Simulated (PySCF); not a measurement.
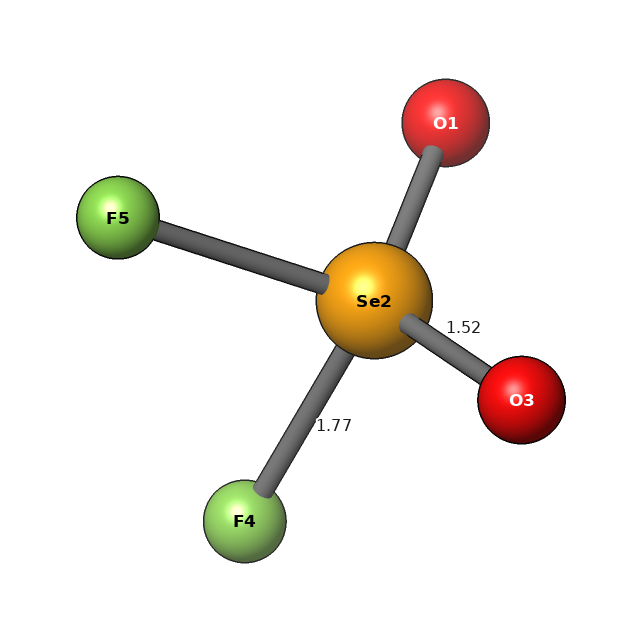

Bond lengths are marked in Å; every bond is drawn as one stick. The computed structure is the end point of a GFN2-xTB optimisation. No frequency run is at hand to confirm it as a minimum.

Which of the marked bonds are single, double, triple or aromatic?

Se2–O3 double; Se2–F4 single.

Give the structure as SMILES.

O=[Se](=O)(F)F

Timing: the TDDFT wB97X-D/def2-SVPD run behind this (5 atoms in its input) took 11 s (wall time) on one thread (processor not recorded).
